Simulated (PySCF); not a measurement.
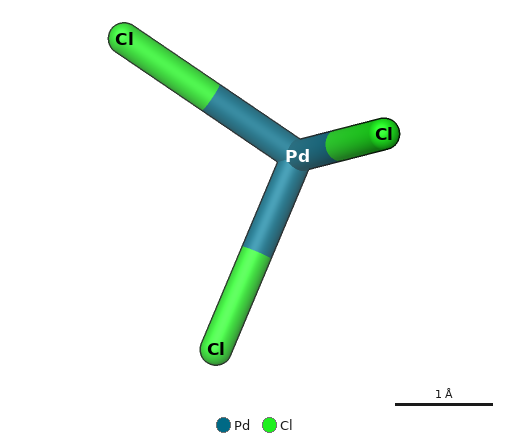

A stick model of a molecule.

The species has charge +1 and is a spin singlet. Computed geometry: PBE0/def2-SVP with core potentials optimisation.

Count the atoms of each element.

PdCl₃⁺, 4 atoms: 1 palladium and 3 chlorine.

How many bonds of each kind are drawn?

3 Cl–Pd. Sticks follow a distance rule.

Which point group does it belong to?

C3v.

More results for the same structure follow; atom numbers are the same in all pictures, views and colours differ.

Shape

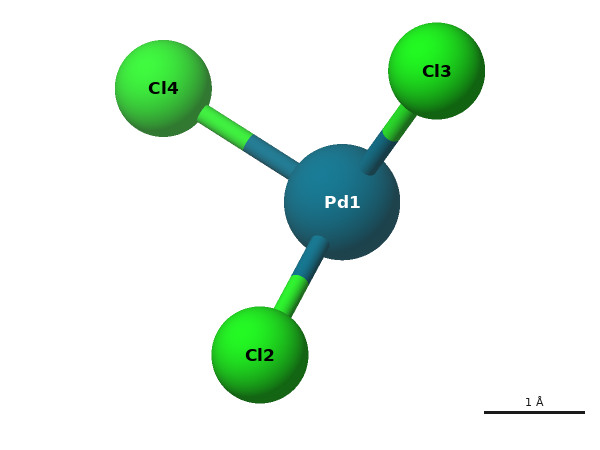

Atoms carry their numbers in the input.

Which atoms are bonded, and how long are the bonds?

| bond | length (Å) |
| --- | --- |
| Pd1–Cl2 | 2.172 |
| Pd1–Cl3 | 2.172 |
| Pd1–Cl4 | 2.172 |

Vibrations

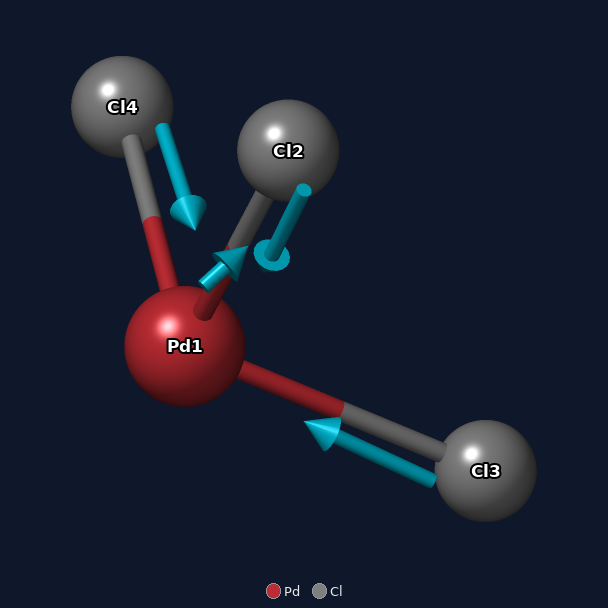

The arrows show one normal mode. Harmonic vibrations computed with RKS-based PBE0, Pd def2-SVP with ECP28, Cl def2-SVP; scalar-relativistic core potentials; density fitting (PySCF 2.14.0) at a stationary point of the same level.

Describe the motion.

Mostly in-phase stretching of 3 Pd–Cl bonds.

Estimate its harmonic wavenumber.

401 cm⁻¹, symmetry a1 in C3v, infrared intensity 1.3 km/mol; it is mode 4 of 6 counted from the lowest.

Thermal motion

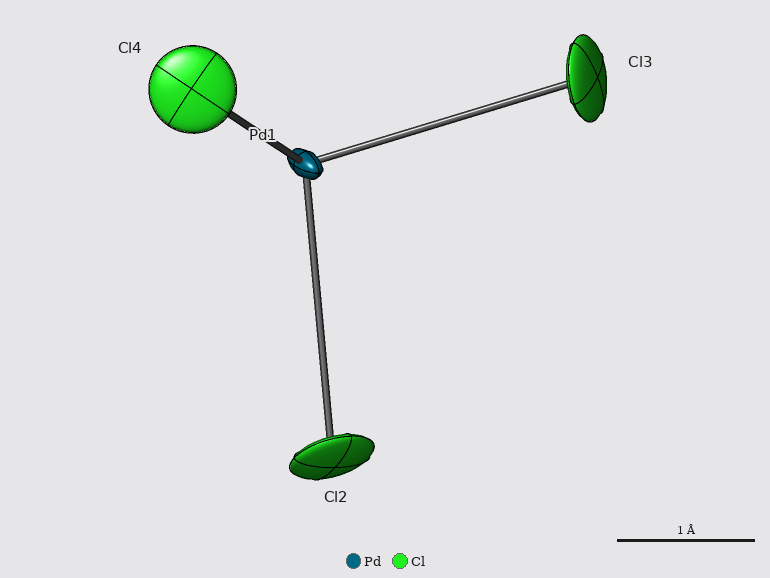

Displacement ellipsoids at the 50 % level, enlarged 1.5 times, from the internal vibrations of the free molecule (harmonic, no overall translation or rotation; no half-axis is drawn under 0.075 Å). Vibrations computed with RKS-based PBE0, Pd def2-SVP with ECP28, Cl def2-SVP; scalar-relativistic core potentials; density fitting (PySCF 2.14.0). Temperature: 400 K.

Give the displacement parameters, one line for each set of equivalent atoms.

```
         atom  U_eq (Å²)   rms amplitudes (Å)
          Pd1     0.0037  0.042, 0.042, 0.088
Cl2, Cl3, Cl4     0.0132  0.038, 0.137, 0.139
```

Charges

The questions are on Mulliken charges. Level of theory: RKS-based PBE0, Pd def2-SVP with ECP28, Cl def2-SVP; scalar-relativistic core potentials; density fitting (PySCF 2.14.0).

Give the Mulliken charges atom by atom.

| atom | value (e) |
| --- | --- |
| Pd1 | 0.53 |
| Cl2 | 0.16 |
| Cl3 | 0.16 |
| Cl4 | 0.16 |

This isn't the lowest structure that the search found: a triplet minimum of Cs symmetry lies 23 kJ/mol lower at the level of the geometry. Mulliken values depend strongly on the basis set and can even reverse the polarity of a bond.

One of the runs behind this, made with PySCF (4 atoms in its input), took 18 s (wall time) on 4 threads (processor not recorded).
